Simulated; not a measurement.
# Scatterers in a linear Te chain, part 4 of 6

Which defect blocks the current most, and in which spin?

DFT PBE, plane waves, PAW; relaxation of a chain's period (the session's first sound run).

So far, conductance of the junction (G₀): step 5 (transmission, 13 atoms, spin none, defect F placed at the …) 2.1e-5.

### Step 7. Relaxation of the scattering region, 12 atoms, spin collinear, defect one Te replaced by Ta

This step: DFT PBE, plane waves, PAW; relaxation of a junction in a chain, ends held.

System of this step: linear Te chain, one Te replaced by Ta. The cell holds 12 atoms: 11 Te and 1 Ta. Cell: a = 7.500 Å, b = 7.500 Å, c = 33.606 Å, α = 90.0°, β = 90.0°, γ = 90.0°. Regions: held atoms, 7 atoms (7 Te); free atoms, 5 atoms (4 Te and 1 Ta). Vacuum lies along a and b. The structure's axis is c.

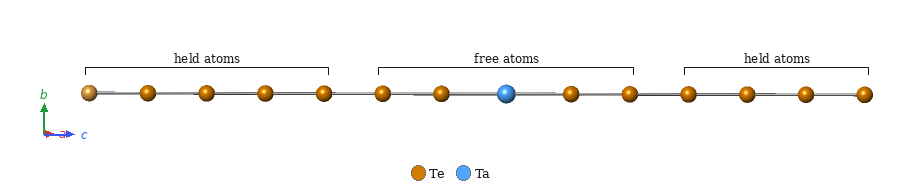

The cell of this step (tellurium orange, tantalum blue). Some periodic images of atoms are drawn too.

5 atoms at the defect are free to relax, while 7 stay where the perfect chain has them, so that the ends still repeat as a lead.

File input.yaml:

```yaml
crystal:
  lattice:
    - [7.5, 0.0, 0.0]
    - [0.0, 7.5, 0.0]
    - [0.0, 0.0, 33.6062853821]
  atoms:
    - { symbol: Te, position: [0.5, 0.5, 0.0] }
    - { symbol: Te, position: [0.5, 0.5, 0.081905029] }
    - { symbol: Te, position: [0.5, 0.5, 0.163810058] }
    - { symbol: Te, position: [0.5, 0.5, 0.245715087] }
    - { symbol: Te, position: [0.5, 0.5, 0.327620116] }
    - { symbol: Te, position: [0.5, 0.5, 0.409525145] }
    - { symbol: Ta, position: [0.5, 0.5, 0.5], spin: 2.0 }
    - { symbol: Te, position: [0.5, 0.5, 0.590474855] }
    - { symbol: Te, position: [0.5, 0.5, 0.672379884] }
    - { symbol: Te, position: [0.5, 0.5, 0.754284913] }
    - { symbol: Te, position: [0.5, 0.5, 0.836189942] }
    - { symbol: Te, position: [0.5, 0.5, 0.918094971] }
magnetization:
  spin_polarized: true
kpoints:
  mp_grid: { grid: [1, 1, 2] }
scf:
  occupations: { method: fermi_dirac, width: 0.05 }
hamiltonian:
  xc: pbe
relax:
  constraints: [{ sites: [0, 1, 2, 3, 9, 10, 11] }]
  f_tol: 0.03
  max_steps: 40
```

Launch:

```sh
dft run input.yaml --threads 4 --pin off --max-ram 8192MiB --backend cpu --events-out ev --progress --plain --runs-dir out
```

Numbers of over 12 decimals in the logs are rounded to 6 here.

Log:

```text
[...]
Crystal: 12 atoms, lattice volume = 1890.354 Å³
Basis set: ecut = 420 eV, 36993 PW (Γ), exchange–correlation on 108×108×450 points (8 copies of the dense FFT grid, shifted against one another)
Bands: 115, of which v1, the nominal top of the filled ones, is band 95 counted from 1 (94 counted from 0)
Symmetry: 16 space group operations
[...]
k-points: 2
[...]
Starting moments: Σ|m| = 2 μB on 1 of 12 sites
[...]
SCF iter   1: F=—  HF=-86699.195482 eV  |F-HF|=—  |Δ(HF+E_count)|=         —  Δρ=4.63e-3 (↑4.63e-3 ↓4.49e-3)  dr2=7.02e0  dr2_m=4.74e-2  M=1.812 μB ∫|m|=2.681 μB  β_m=0.30  ethr=3.10e-3  ⟨swp⟩=6.8  Hψ=1675  notcnv=0  defer=3
[...]
spin=Collinear: LDOS preconditioning applied to the charge; magnetization (m = ρ↑ − ρ↓) channel mixes plain (no charge-response kernel on spin).
SCF iter   2: F=—  HF=-86699.041465 eV  |F-HF|=—  |Δ(HF+E_count)|=   1.54e-1  Δρ=3.68e-3 (↑2.95e-3 ↓3.68e-3)  dr2=3.59e0  dr2_m=3.54e-2  M=1.991 μB ∫|m|=2.838 μB  β_m=0.63  ethr=3.10e-3  ⟨swp⟩=2.0  Hψ=544  notcnv=0  defer=3
[...]
SCF iter  12: F=-86699.145258 eV  HF=-86699.145265 eV  |F-HF|=7.46e-6  |Δ(HF+E_count)|=   2.01e-6  Δρ=9.56e-6 (↑9.56e-6 ↓4.25e-6)  dr2=8.80e-6  dr2_m=4.98e-7  M=2.541 μB ∫|m|=4.128 μB  ethr=1.30e-9  ⟨swp⟩=2.0  Hψ=1468  notcnv=0
SCF 1 converged in 12 iterations: F = -86699.145258 eV  dr2 = 8.80e-6
[...]
relax step   1: F+E_penalty+E_count = -86699.14525797 eV  Δ(F+E_penalty+E_count) = +0.000e0 eV  max|allowed force component| = 2.465e0 eV/Å  Δτ_max = 0.0000 Å  (12 SCF iters, dr2 threshold 2.25e-5 eV, accepted)
[...]
Starting moments: Σ|m| = 2 μB on 1 of 12 sites; this step starts from the density that it was given
[...]
SCF iter  10: F=-86699.958413 eV  HF=-86699.958421 eV  |F-HF|=8.08e-6  |Δ(HF+E_count)|=   5.78e-6  Δρ=1.26e-5 (↑1.26e-5 ↓1.06e-5)  dr2=1.22e-5  dr2_m=1.85e-6  M=2.314 μB ∫|m|=3.449 μB  ethr=1.85e-9  ⟨swp⟩=1.0  Hψ=1362  notcnv=0
SCF 2 converged in 10 iterations: F = -86699.958413 eV  dr2 = 1.22e-5
relax step   2: F+E_penalty+E_count = -86699.95841264 eV  Δ(F+E_penalty+E_count) = -8.132e-1 eV  max|allowed force component| = 1.824e0 eV/Å  Δτ_max = 0.1948 Å  (10 SCF iters, dr2 threshold 1.00e-4 eV, accepted)
[...]
SCF iter  13: F=-86700.476494 eV  HF=-86700.476495 eV  |F-HF|=9.22e-7  |Δ(HF+E_count)|=   7.89e-5  Δρ=5.17e-6 (↑5.17e-6 ↓4.61e-6)  dr2=1.90e-6  dr2_m=3.44e-7  M=2.717 μB ∫|m|=3.688 μB  ethr=5.15e-10  ⟨swp⟩=1.0  Hψ=1702  notcnv=0
SCF 3 converged in 13 iterations: F = -86700.476494 eV  dr2 = 1.90e-6
relax step   3: F+E_penalty+E_count = -86700.47649416 eV  Δ(F+E_penalty+E_count) = -5.181e-1 eV  max|allowed force component| = 5.603e-1 eV/Å  Δτ_max = 0.1946 Å  (13 SCF iters, dr2 threshold 1.00e-4 eV, accepted)
[...]
relax step   4: F+E_penalty+E_count = -86700.46264011 eV  Δ(F+E_penalty+E_count) = +1.385e-2 eV  max|allowed force component| = 5.960e-1 eV/Å  Δτ_max = 0.1280 Å  (10 SCF iters, dr2 threshold 2.96e-5 eV, rejected (line search))
[...]
relax step   5: F+E_penalty+E_count = -86700.51350626 eV  Δ(F+E_penalty+E_count) = -3.701e-2 eV  max|allowed force component| = 1.289e-1 eV/Å  Δτ_max = 0.0598 Å  (12 SCF iters, accepted)
[...]
relax step   6: F+E_penalty+E_count = -86700.51499383 eV  Δ(F+E_penalty+E_count) = -1.488e-3 eV  max|allowed force component| = 1.166e-2 eV/Å  Δτ_max = 0.0113 Å  (7 SCF iters, dr2 threshold 1.04e-6 eV, accepted)
[...]
SCF iter   5: F=-86700.514994 eV  HF=-86700.514994 eV  |F-HF|=4.60e-9  |Δ(HF+E_count)|=   1.78e-8  Δρ=1.76e-7 (↑1.52e-7 ↓1.76e-7)  dr2=5.51e-9  dr2_m=2.61e-10  M=2.702 μB ∫|m|=3.643 μB  ethr=5.41e-12  ⟨swp⟩=2.0  Hψ=1543  notcnv=0
SCF 7 converged in 5 iterations: F = -86700.514994 eV  dr2 = 5.51e-9
relax step   7: F+E_penalty+E_count = -86700.51499398 eV  Δ(F+E_penalty+E_count) = -1.530e-7 eV  max|allowed force component| = 1.171e-2 eV/Å  Δτ_max = 0.0000 Å  (5 SCF iters, accepted)
SCF converged after 5 iterations
Magnetization: 2.7023 μB (95.8511 up, 93.1489 down)
Absolute magnetization: 3.6516 μB (∫|ρ↑−ρ↓|, with the PAW one-centre terms)
[...]
Per-site moments (μB) at R_I (Å): [(0.063721, 1.135416), (-0.00382671, 1.135416), (-0.049253, 1.135416), (0.042830, 1.123440), (0.118391, 1.123440), (-0.041121, 1.073590), (1.116292, 1.073590), (-0.041121, 1.073590), (0.118391, 1.123440), (0.042830, 1.123440), (-0.049253, 1.135416), (-0.00382671, 1.135416)]
Free energy (F): -86700.514994 eV
[...]
Internal energy: -86700.415378 eV  (E = F + TS)
E sigma→0 (E₀):  -86700.465186 eV
Entropy (-TS):   -0.099616 eV (-8.301 meV/atom)
Fermi energy:    -2.304818 eV
[...]
--- Forces (eV/Å), atoms counted from 1 ---
  atom   1  Te     0.00000000     0.00000000     0.00000000
  atom   2  Te     0.00000000    -0.00000000     0.25398652
  atom   3  Te     0.00000000     0.00000000    -0.17656274
  atom   4  Te     0.00000000     0.00000000     0.46309831
  atom   5  Te    -0.00000000     0.00000000     0.00696323
  atom   6  Te    -0.00000000     0.00000000     0.01171378
  atom   7  Ta     0.00000000     0.00000000     0.00000000
  atom   8  Te     0.00000000     0.00000000    -0.01171378
  atom   9  Te    -0.00000000     0.00000000    -0.00696323
  atom  10  Te     0.00000000     0.00000000    -0.46309831
  atom  11  Te     0.00000000     0.00000000     0.17656274
  atom  12  Te     0.00000000    -0.00000000    -0.25398652
  max |Σ_I F_I| component: 5.15e-26 eV/Å
--- Relaxed structure (7 steps of the walk, 6 accepted, 0 SCFs on fresh bases) ---
  F+E_penalty+E_count = -86700.51499398 eV   max|allowed force component| = 1.171e-2 eV/Å
  atoms:
    - { symbol: Te, position: [0.5, 0.5, 0.0] }
    - { symbol: Te, position: [0.5, 0.5, 0.081905029] }
    - { symbol: Te, position: [0.5, 0.5, 0.163810058] }
    - { symbol: Te, position: [0.5, 0.5, 0.245715] }
    - { symbol: Te, position: [0.5, 0.5, 0.326756] }
    - { symbol: Te, position: [0.5, 0.5, 0.422555] }
    - { symbol: Ta, position: [0.5, 0.5, 0.5] }
    - { symbol: Te, position: [0.5, 0.5, 0.577445] }
    - { symbol: Te, position: [0.5, 0.5, 0.673244] }
    - { symbol: Te, position: [0.5, 0.5, 0.754284913] }
    - { symbol: Te, position: [0.5, 0.5, 0.836189942] }
    - { symbol: Te, position: [0.5, 0.5, 0.918095] }
```

Elapsed: 2 min, on 4 threads of Arm Neoverse V2, shared host; peak memory 3.7 GiB; 7.5 min of CPU time.

The steps of the relaxation:

```
step  energy less that of the first step (eV)  largest force component (eV/Å)
   1                                   0.0000                          2.4650
   2                                  -0.8132                          1.8244
   3                                  -1.3312                          0.5603
   4                                  -1.3174                          0.5960
   5                                  -1.3682                          0.1289
   6                                  -1.3697                          0.0117
   7                                  -1.3697                          0.0117
```

Relaxation step 4 was tried and not accepted.

The run keeps the 16 symmetry operations that it works with, so distortions that break them were not tested.

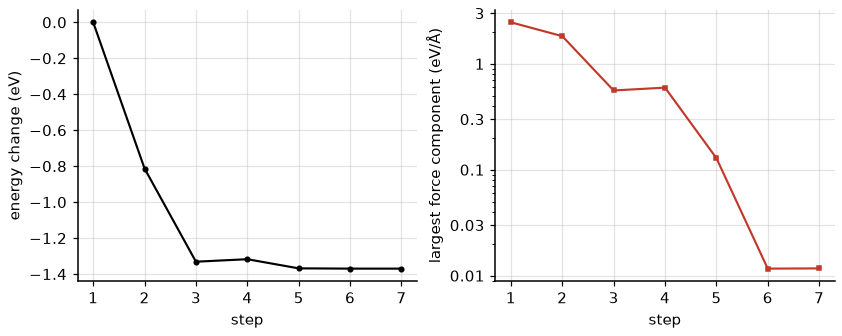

Energy and largest force along the relaxation.

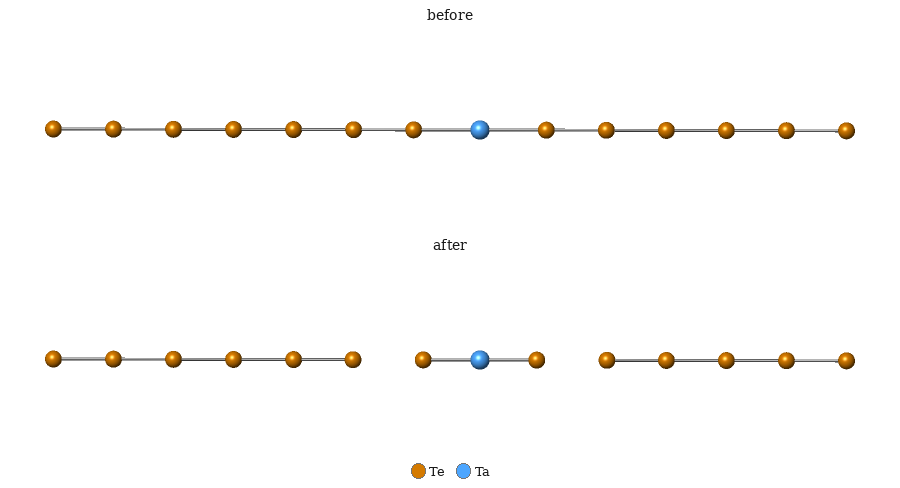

The structure before and after the relaxation, drawn at the same scale.

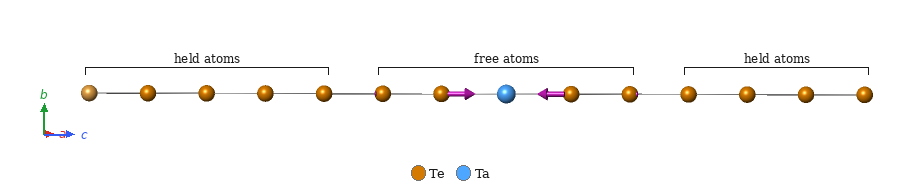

Displacements in the relaxation, exaggerated; the longest in the cell stands for 0.44 Å. Some periodic images of atoms are drawn too.

The atoms that moved most (Å):

```
atom     dx     dy      dz  length
 Te6  0.000  0.000   0.438   0.438
 Te8  0.000  0.000  -0.438   0.438
 Te5  0.000  0.000  -0.029   0.029
 Te9  0.000  0.000   0.029   0.029
```

Numbers from this step:

* energy at zero smearing: -86700.4652 eV
* total moment: 2.702 μB
* absolute moment: 3.652 μB

Site moment by atom:

```
atom  site moment (μB)
 Te1              0.06
 Te2              0.00
 Te3             -0.05
 Te4              0.04
 Te5              0.12
 Te6             -0.04
 Ta7              1.12
 Te8             -0.04
 Te9              0.12
Te10              0.04
Te11             -0.05
Te12              0.00
```

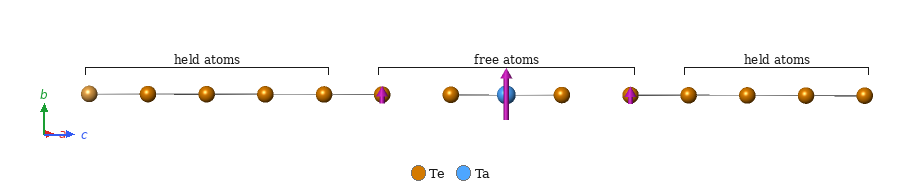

Site moment as arrows, the longest 1.12 μB. Up and down stand for the sign. Arrows give size and sign along the axis of quantisation, drawn up and down the page. Each arrow also spans its atom, so small moments look longer than they are. Some periodic images of atoms are drawn too.

The largest force component on a free atom ends at 0.012 eV/Å, under the limit of 0.03. Ta ends nearest to Te at 2.60 Å and Te at 2.60 Å; its sphere holds +1.12 μB.

### Step 8. Transmission between the leads, 12 atoms, spin collinear, defect one Te replaced by Ta

This step: DFT PBE, plane waves, PAW; transmission of a junction in a chain.

The transmission is computed for this geometry, now with spin, unlike the transmission run before, since moments are present or seeded here.

File input.yaml:

```yaml
crystal:
  lattice:
    - [7.5, 0.0, 0.0]
    - [0.0, 7.5, 0.0]
    - [0.0, 0.0, 33.6062853821]
  atoms:
    - { symbol: Te, position: [0.5, 0.5, 0.0] }
    - { symbol: Te, position: [0.5, 0.5, 0.081905029] }
    - { symbol: Te, position: [0.5, 0.5, 0.163810058] }
    - { symbol: Te, position: [0.5, 0.5, 0.245715087] }
    - { symbol: Te, position: [0.5, 0.5, 0.3267561924], spin: 0.12 }
    - { symbol: Te, position: [0.5, 0.5, 0.4225548591] }
    - { symbol: Ta, position: [0.5, 0.5, 0.5], spin: 1.12 }
    - { symbol: Te, position: [0.5, 0.5, 0.5774451409] }
    - { symbol: Te, position: [0.5, 0.5, 0.6732438076], spin: 0.12 }
    - { symbol: Te, position: [0.5, 0.5, 0.754284913] }
    - { symbol: Te, position: [0.5, 0.5, 0.836189942] }
    - { symbol: Te, position: [0.5, 0.5, 0.918094971] }
magnetization:
  spin_polarized: true
kpoints:
  mp_grid: { grid: [1, 1, 4] }
scf:
  occupations: { method: fermi_dirac, width: 0.05 }
hamiltonian:
  xc: pbe
output:
  transmission:
    e_range: [-2, 2]
    de: 0.035
    kmesh: [1, 1]
    reduced_basis: true
    leads: [[11, 0]]
  dos: { projected: true, e_range: [-4, 3] }
  write_potential: true
  write_density: true
  volumetric_format: npy
```

Log:

```text
[...]
Crystal: 12 atoms, lattice volume = 1890.354 Å³
Basis set: ecut = 420 eV, 36993 PW (Γ)
Bands: 115, of which v1, the nominal top of the filled ones, is band 95 counted from 1 (94 counted from 0)
Symmetry: 16 space group operations
[...]
k-points: 3 of 4
[...]
Starting moments: Σ|m| = 1.36 μB on 3 of 12 sites
[...]
SCF iter   1: F=—  HF=-86700.728908 eV  |F-HF|=—  |Δ(HF+E_count)|=         —  Δρ=5.73e-3 (↑5.73e-3 ↓5.70e-3)  dr2=6.16e0  dr2_m=5.29e-2  M=1.274 μB ∫|m|=1.564 μB  β_m=0.30  ethr=3.10e-3  ⟨swp⟩=7.2  Hψ=2725  notcnv=0  defer=5
[...]
SCF iter  17: F=-86700.550487 eV  HF=-86700.550487 eV  |F-HF|=3.33e-9  |Δ(HF+E_count)|=   2.26e-9  Δρ=3.14e-7 (↑3.14e-7 ↓3.06e-7)  dr2=6.63e-9  dr2_m=1.05e-9  M=2.778 μB ∫|m|=3.766 μB  ethr=1.13e-11  ⟨swp⟩=13.0  Hψ=3202  notcnv=0
SCF 1 converged in 17 iterations: F = -86700.550487 eV  dr2 = 6.63e-9
[...]
transmission: 84 of 504 steps passed
transmission: 126 of 504 steps passed
[...]
transmission: 504 of 504 steps passed
Symmetry: 8 space group operations
[...]
SCF iter   4: F=—  HF=-86700.550487 eV  |F-HF|=—  |Δ(HF+E_count)|=   6.40e-4  Δρ=1.55e-6 (↑1.55e-6 ↓1.05e-6)  dr2=4.90e-7  dr2_m=5.87e-9  M=2.778 μB ∫|m|=3.765 μB  ethr=5.29e-7  ⟨swp⟩=1.0  Hψ=1476  notcnv=0
an SCF along what the orbitals of the run's state read of its open shells (or to have them read: on a GPU, or by another smearing), with 8 of the crystal's symmetry operations given up, reached no lower state that the run goes on to. This is no proof of a minimum
[...]
SCF iter   3: F=—  HF=-86700.535564 eV  |F-HF|=—  |Δ(HF+E_count)|=   1.20e-1  Δρ=7.29e-4 (↑7.29e-4 ↓1.61e-4)  dr2=1.34e-1  dr2_m=2.27e-3  M=2.666 μB ∫|m|=3.666 μB  ethr=5.29e-7  ⟨swp⟩=1.0  Hψ=2137  notcnv=0
[...]
SCF converged after 17 iterations
Magnetization: 2.7785 μB (95.8892 up, 93.1108 down)
Absolute magnetization: 3.7746 μB (∫|ρ↑−ρ↓|, with the PAW one-centre terms)
[...]
Per-site moments (μB) at R_I (Å): [(0.069836, 1.135416), (-0.00395113, 1.135416), (-0.053039, 1.135416), (0.049104, 1.123440), (0.129135, 1.123440), (-0.042370, 1.073590), (1.122451, 1.073590), (-0.042370, 1.073590), (0.129135, 1.123440), (0.049104, 1.123440), (-0.053039, 1.135416), (-0.00395113, 1.135416)]
Free energy (F): -86700.550487 eV
[...]
Internal energy: -86700.452804 eV  (E = F + TS)
E sigma→0 (E₀):  -86700.501645 eV
Entropy (-TS):   -0.097684 eV (-8.140 meV/atom)
Fermi energy:    -2.302218 eV
[...]
--- Band table (eV; the first three rows and the last of 6) ---
  k-point 0 ↑: bands = [... 91 lower, -2.9675, -2.9458, -2.4876, -2.4040, -2.4040, -2.0877, -2.0877, -1.8850, ... 16 higher]
  k-point 1 ↑: bands = [... 91 lower, -2.8303, -2.8303, -2.4876, -2.4572, -2.4572, -2.0561, -2.0561, -1.8850, ... 16 higher]
  k-point 2 ↑: bands = [... 91 lower, -2.7458, -2.6571, -2.5208, -2.5208, -2.4876, -2.0998, -2.0277, -2.0277, ... 16 higher]
  k-point 2 ↓: bands = [... 91 lower, -2.6225, -2.3559, -2.3559, -2.0542, -1.9408, -1.9408, -1.6917, -1.6917, ... 16 higher]
--- Transmission ---
  basis      : 497 plane waves across, 42 finite elements along
  points     : 1, standing for a mesh of 1 x 1
[...]
filled         : 18.6 meV under the level at which it is neutral
    channels       : 3.000000e0 up, 3.000000e0 down
[...]
junction   : crystal 0 to crystal 0, 0.68 to 31.53 Å
    transmission   : 7.156559e-1 up, 6.499613e-1 down
    error estimate : 2.017635e-4 up, 1.805027e-4 down from the reduction of the transverse basis, at the most 9.778138e-4 at -0.845000 eV
    conductance    : 9.3884e13 S/m² at 300 K (9.3839e13 on every other energy)
[...]
resistance     : 8.2253e-3 Ω µm² beyond half of each lead's own
```

It took 5.8 min on 4 threads; peak memory 4.9 GiB; 22 min of CPU time.

This step gave:

```yaml
energy_at_zero_smearing: -86700.5016 eV
total_moment: 2.778 μB
absolute_moment: 3.775 μB
transmission_at_the_energy_nearest_the_fermi_level_spin_up: 0.7157
transmission_at_the_energy_nearest_the_fermi_level_spin_down: 0.6500
channels_at_the_energy_nearest_the_fermi_level_spin_up: 3
channels_at_the_energy_nearest_the_fermi_level_spin_down: 3
step_of_the_lead_s_hamiltonian: 76.3 meV
conductance_of_the_junction: 0.6816 G₀
```

The transmission by energy, zero at the Fermi level:

```
energy (eV)  spin up  spin down
    -2.0000    0.868      0.938
    -1.7550    0.925      0.956
    -1.5100     2.86       1.05
    -1.2650     1.37       2.91
    -0.9850     1.49       1.71
    -0.7400     2.83       2.84
    -0.7050     2.99       2.85
    -0.4950     1.79       1.24
    -0.2500     1.13      0.789
    -0.0050    0.716      0.650
     0.2400    0.466      0.617
     0.4850    0.334      0.380
     0.7650    0.221      0.241
     1.0100    0.183     0.0909
     1.2550    0.157      0.138
     1.5000    0.139      0.125
     1.7450    0.127      0.114
```

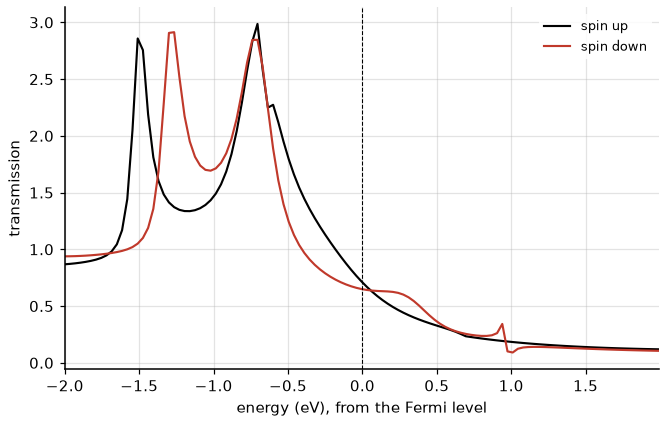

Transmission, plotted against energy.

Table of open channels of the lead by energy, zero at the Fermi level:

```
energy (eV)  spin up  spin down
    -2.0000        3          3
    -1.7550        3          3
    -1.5100        3          3
    -1.2650        3          3
    -0.9850        3          3
    -0.7400        3          3
    -0.4950        3          3
    -0.2500        3          3
    -0.0050        3          3
     0.2400        3          3
     0.4850        3          3
     0.7650        1          3
     1.0100        1          1
     1.2550        1          1
     1.5000        1          1
     1.7450        1          1
```

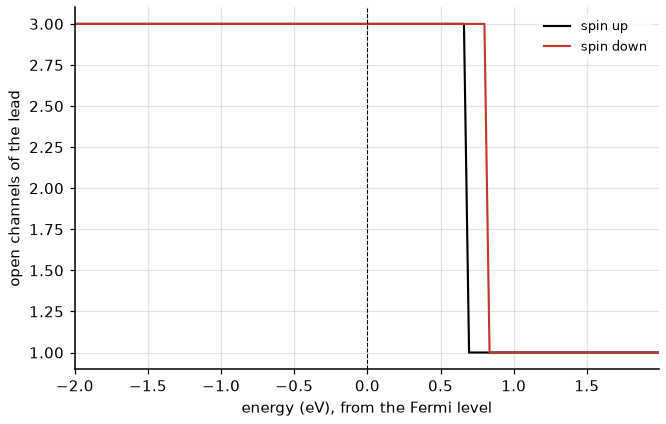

Open channels of the lead, plotted against energy.

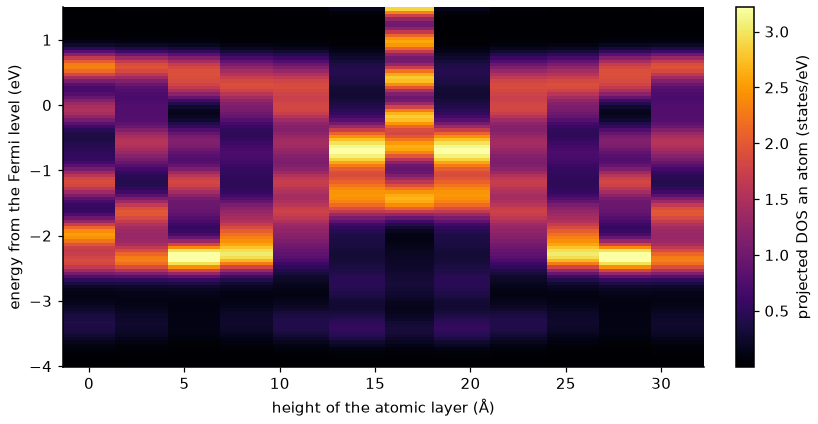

Projected DOS an atom over height of the atomic layer and energy from the Fermi level. Layers: Te Te Te Te Te Te Ta Te Te Te Te Te (hydrogen named only where alone); broadened by a Gaussian of 0.15 eV, since few k-points sample the long cell.

Site moment by atom:

```
atom  site moment (μB)
 Te1              0.07
 Te2              0.00
 Te3             -0.05
 Te4              0.05
 Te5              0.13
 Te6             -0.04
 Ta7              1.12
 Te8             -0.04
 Te9              0.13
Te10              0.05
Te11             -0.05
Te12              0.00
```

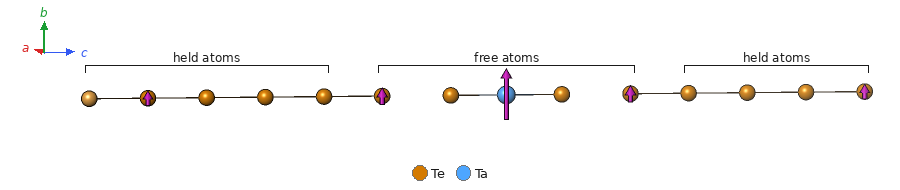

Site moment as arrows, the longest 1.12 μB. Up and down stand for the sign. Arrows give size and sign along the axis of quantisation, drawn up and down the page. Each arrow also spans its atom, so small moments look longer than they are. Some periodic images of atoms are drawn too.

The conductance is 0.682 G₀, with 3 spin-up and 3 spin-down channels open in the lead. The lead's Hamiltonian steps by 76.3 meV, which the program calls too much for a lead. The largest term of the program's error estimate is 16 %.

[end of part 4 of 6]

[Logs are printed without paths, hosts, clocks, repeated set-up lines and the standing remarks that a program may print on its own settings, such as how far it seeks lower states.]

[Hosts, paths, dates, database ids (printed as entryN), source tags and the programs' standing remarks are cut or masked in the printed files.]
